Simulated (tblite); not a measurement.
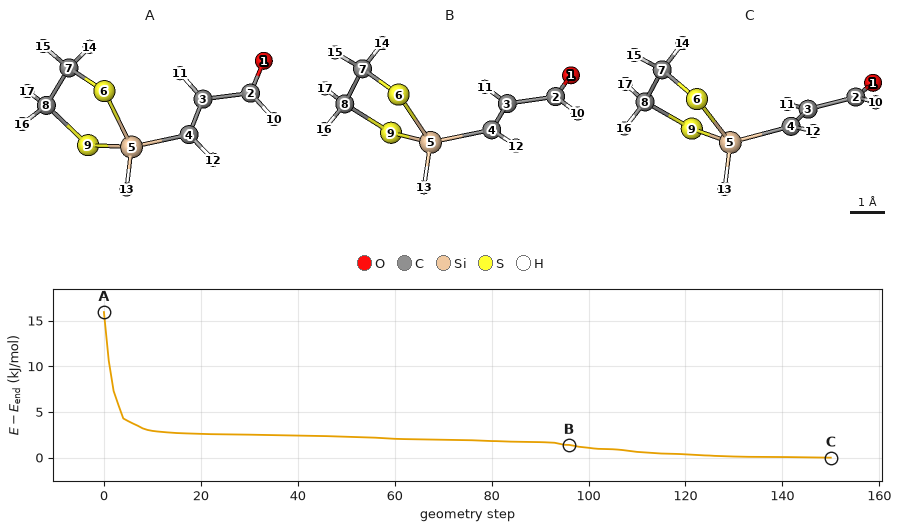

Frames of a relaxation of C5H8OS2Si, marked on the history of the run. A ball-and-stick model, seen at a tilt.

All numbers below come from GFN2-xTB geometry optimisation, gas phase in tblite. 

**Describe the path.**

The atom that moves furthest after the best rigid fit is H11 (1.23 Å). Largest moves by element: H 1.23 Å, O 0.83 Å, S 0.55 Å, C 0.45 Å, Si 0.21 Å. Among the contacts that change: C4–Si5 1.823 → 1.879 Å, Si5–H13 1.477 → 1.456 Å, O1–C2 1.224 → 1.203 Å, Si5–S6 2.134 → 2.153 Å. Among the angles between lasting bonds that change: Si5–C4–H12 112.3° → 116.5°, S6–Si5–H13 111.4° → 107.8°, Si5–S9–C8 97.6° → 95.0°. Among other motions, torsion angles change about C4–Si5 by about 55°. Over 150 geometry steps the energy falls by 16.0 kJ/mol. The run took 1.5 s on 1 thread of Arm Neoverse V1 (shared host). From step 0 to 96: H11 moves most (0.66 Å), energy −14.6 kJ/mol. From step 96 to 150: H11 moves most (0.58 Å), energy −1.40 kJ/mol.

```tsv
step	E − E(0), kJ/mol
0	0.00
1	-5.33
2	-8.64
3	-10.19
4	-11.66
5	-11.95
6	-12.21
7	-12.46
8	-12.74
9	-12.92
10	-13.02
17	-13.29
25	-13.40
32	-13.45
39	-13.52
47	-13.61
54	-13.73
62	-13.92
69	-13.97
76	-14.05
84	-14.20
91	-14.27
98	-14.76
106	-15.07
113	-15.43
121	-15.62
128	-15.80
135	-15.87
143	-15.91
150	-15.95
```
